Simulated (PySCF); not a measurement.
## Single-point calculation, with input and output: C$_{3}$BN$_{3}$

System: C$_{3}$BN$_{3}$ (B(CN)3), SMILES N#CB(C#N)C#N.
Method: CCSD(T)/6-31G, RHF (PySCF 2.14.0).

The geometry comes from this level: GFN2-xTB.

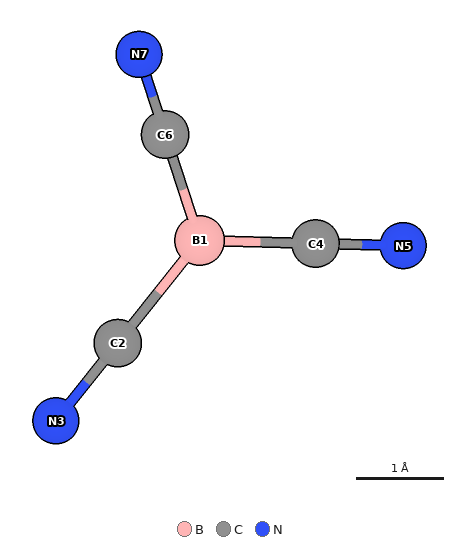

The structure as given in the input (ball-and-stick view, seen at a tilt; atoms are numbered from 1 in the order of the input). Bond lengths as drawn: B–C 1.52 Å and C–N 1.15 Å.

## Input (input.py)
```python
from pyscf import gto, scf, cc

molecule = gto.Mole()
molecule.atom = [
    ('B', (-0.000220, 0.001240, 0.001610)),
    ('C', (1.516530, 0.014450, -0.000200)),
    ('N', (2.663640, 0.023560, -0.001400)),
    ('C', (-0.771760, 1.307090, -0.006040)),
    ('N', (-1.356730, 2.293810, -0.015580)),
    ('C', (-0.743990, -1.320440, 0.008710)),
    ('N', (-1.307480, -2.319700, 0.012900)),
]
molecule.basis = '6-31g'
molecule.verbose = 3
molecule.charge = 0
molecule.max_memory = 1860
molecule.build()

hf = scf.RHF(molecule)
hf.conv_tol = 1e-10
hf.kernel()
if not hf.converged:
    hf = hf.newton().run(hf.mo_coeff, hf.mo_occ)

mycc = cc.CCSD(hf, frozen=7)
mycc.kernel()
e_t = mycc.ccsd_t()
e_tot = mycc.e_tot + e_t
print('E = %.10f Eh' % e_tot)
```

Machine: 1 thread of Arm Neoverse V1, 24 GiB of memory available, shared host.

Command:
```bash
OMP_NUM_THREADS=1 python input.py
```

## Log
```
converged SCF energy = -301.489303310491
E(CCSD) = -302.1368324070858  E_corr = -0.6475290965946154
CCSD(T) correction = -0.025498827435152
E = -302.1623312345 Eh
```

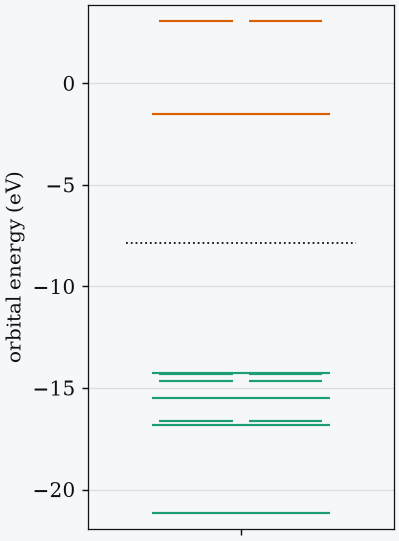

Orbital energies near the frontier (SCF reference); the dotted line parts filled from empty levels, and levels within 0.02 eV of each other stand side by side. Highest filled −14.27 eV, lowest empty −1.50 eV, 12.77 eV apart.

## Key numbers

- outcome: converged
- total energy: −302.162331 hartree
- SCF energy: −301.489303 hartree
- correlation energy: −0.673028 hartree
- (T) correction: −0.025499 hartree
- basis functions: 63
- T1 diagnostic: 0.015
- HOMO of the SCF reference: −14.27 eV
- LUMO of the SCF reference: −1.50 eV
- wall time: 12 s
- peak memory: 0.21 GiB
